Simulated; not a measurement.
# CdSi2: one candidate of a structure search

The task: take a trial cell of CdSi2 to zero force and stress.

Computed with an electronic-structure code (DFT PBE, scalar-relativistic, plane waves, PAW, unless a step's input says otherwise).

## 1. The structure to begin with

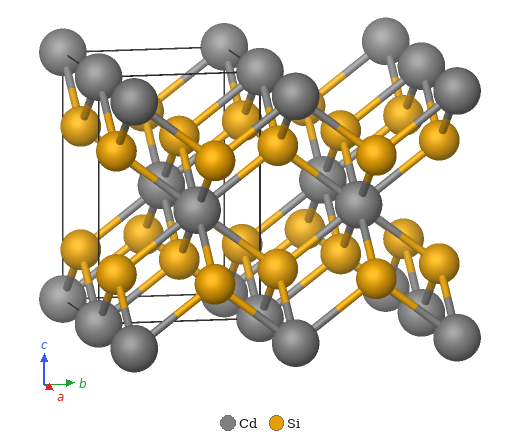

Start, viewed slightly off an axis; cadmium grey, silicon amber. 2×2×1 cells are drawn. Atoms on the faces are drawn again on the opposite ones. The cell drawn here is the conventional one.

Coordinates:

```cif
data_structure
_symmetry_space_group_name_H-M 'I4/mmm'
_symmetry_Int_Tables_number 139
_cell_length_a 4.1333
_cell_length_b 4.1333
_cell_length_c 6.2429
_cell_angle_alpha 90.000
_cell_angle_beta 90.000
_cell_angle_gamma 90.000
_cell_volume 106.65
loop_
_atom_site_label
_atom_site_type_symbol
_atom_site_symmetry_multiplicity
_atom_site_Wyckoff_symbol
_atom_site_fract_x
_atom_site_fract_y
_atom_site_fract_z
_atom_site_occupancy
Cd1 Cd 2 a 0.00000 0.00000 0.00000 1
Si1 Si 4 d 0.00000 0.50000 0.25000 1
```

Recipe of the guess: species swapped into a database cell of SiPt2 (I4/mmm, No. 139), with Cd on the Si sites and Si on the Pt sites. Its size is a rough estimate.

## 2. Probe: one point on a coarse mesh

input.yaml

```yaml
crystal:
  lattice:
    - [-2.06665149, 2.06665149, 3.12143936]
    - [2.06665149, -2.06665149, 3.12143936]
    - [2.06665149, 2.06665149, -3.12143936]
  atoms:
    - { symbol: Cd, position: [0.0, 0.0, 0.0] }
    - { symbol: Si, position: [0.75, 0.25, 0.5] }
    - { symbol: Si, position: [0.25, 0.75, 0.5] }
basis:
  ecutwfc: 420
kpoints:
  mp_grid: { grid: [6, 6, 6] }
hamiltonian:
  xc: pbe
scf:
  occupations: { method: gaussian, width: 0.1 }
  lower_state_search: "off"
output:
  forces: true
  stress: true
  eigenvalues: true
```

Started as:

```console
dft run input.yaml --threads 1 --pin off --max-ram 2560MiB --backend cpu --events-out ev --progress --plain --runs-dir out
```

Output (excerpt; [...] marks lines left out):

```text
[...]
SCF converged after 7 iterations
Free energy (F): -9523.517116 eV
[...]
E sigma→0 (E₀):  -9523.514680 eV
Entropy (-TS):   -0.004872 eV (-1.624 meV/atom)
Fermi energy:    11.822693 eV
[...]
--- Forces (eV/Å), atoms counted from 1 ---
  atom   1  Cd     0.00000000     0.00000000     0.00000000
  atom   2  Si     0.00000000     0.00000000     0.00000000
  atom   3  Si     0.00000000     0.00000000     0.00000000
[...]
--- Stress (GPa, compression-positive) ---
       16.843956      -0.000000       0.000000
       -0.000000      16.843956       0.000000
        0.000000       0.000000      19.191380
  P = ⅓ Tr σ = 17.6264 GPa (176.264 kbar)
--- Band table (eV; the first three rows and the last of 30) ---
  k-point 0: bands = ["-92.0499", "-53.1035", "-53.0955", "-53.0955", "-0.8041", "1.4465", "1.4465", "1.4813", "1.9608", "2.0303", "8.7521", "11.2695", "11.2695", "12.0419", "12.3176", "13.3121", "13.3121", "14.4665"]
[...]
```

It took 1.4 s on 1 thread of Arm Neoverse V2, shared host; peak memory 0.31 GiB.

From the probe: pressure 17.6 GPa, largest force 0.00 eV/Å, gap on this mesh none (metal). A guess like this is first relaxed loosely on the coarse mesh.

(Continued in part 2 of 3.)
